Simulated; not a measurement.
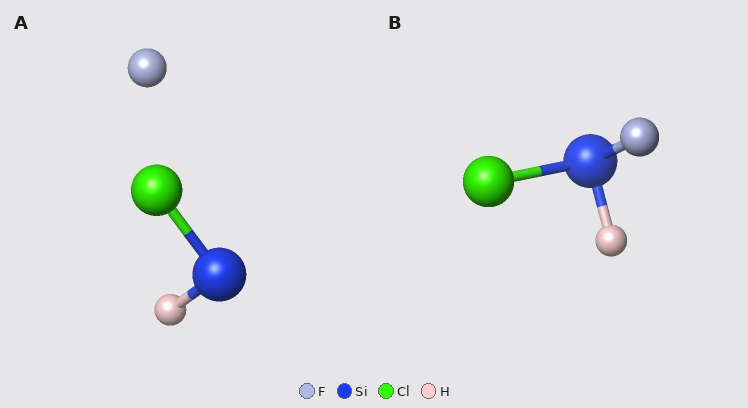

2 stationary structures of one formula. State: charge −1, singlet. Geometries: PBE0-D4/def2-TZVPD. Electronic energies: PBE-D4/def2-TZVPPD, without zero-point energy. No frequency run is at hand to confirm each as a minimum.

### Which structure is the most stable?

B is lowest (C1); A lies 3.202 eV above it (C1).

Give E(B) − E(A) in eV at these levels too: B3LYP-D4/def2-TZVPPD; PBE0-D4/def2-TZVPPD; RHF-CCSD(T) (frozen core)/def2-TZVPPD; PBE0-D4/def2-TZVPD; PBE-D4/def2-TZVPPD; r2SCAN-D4/def2-TZVPPD; ωB97M-V/def2-TZVPPD.

```tsv
level	E(B) − E(A) (eV)
B3LYP-D4/def2-TZVPPD	−3.478
PBE0-D4/def2-TZVPPD	−3.629
RHF-CCSD(T) (frozen core)/def2-TZVPPD	−3.673
PBE0-D4/def2-TZVPD	−3.628
PBE-D4/def2-TZVPPD	−3.202
r2SCAN-D4/def2-TZVPPD	−3.518
ωB97M-V/def2-TZVPPD	−3.696
```

Run times: 14 timed runs behind this (inputs of 4 atoms) took 1.4 to 20 s of wall time each (median 3.8 s), on 2 threads of Arm Neoverse V1. The hosts were shared, and the program was a development build.
